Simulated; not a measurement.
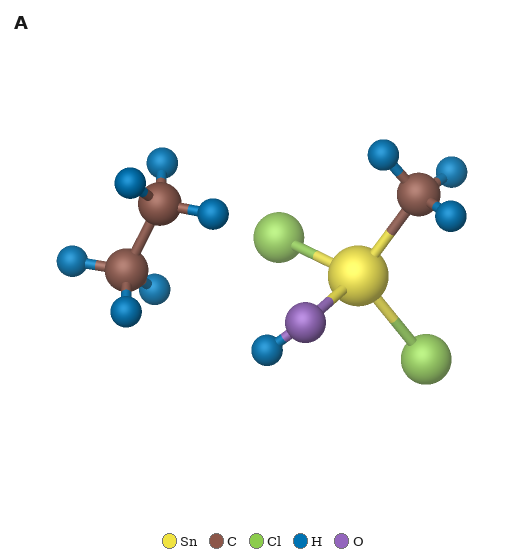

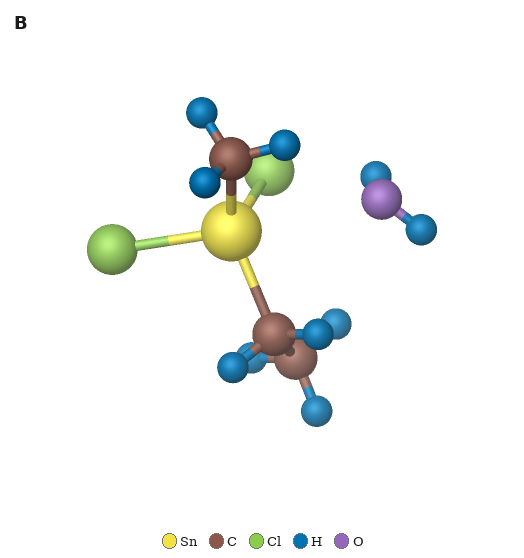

2 stationary structures of one formula. Geometries: PBE0-D4/def2-TZVP. Electronic energies: CCSD(T)/CBS estimate (core and filled d shells frozen): MP2 correlation extrapolated from def2-TZVPP and def2-QZVPP, CCSD(T) minus MP2 from the smaller set, without zero-point energy. Each is one conformer, not always the lowest.

Rank them by energy, lowest first.

Answer. B is lowest (a minimum); A lies 0.215 eV above it (a minimum).
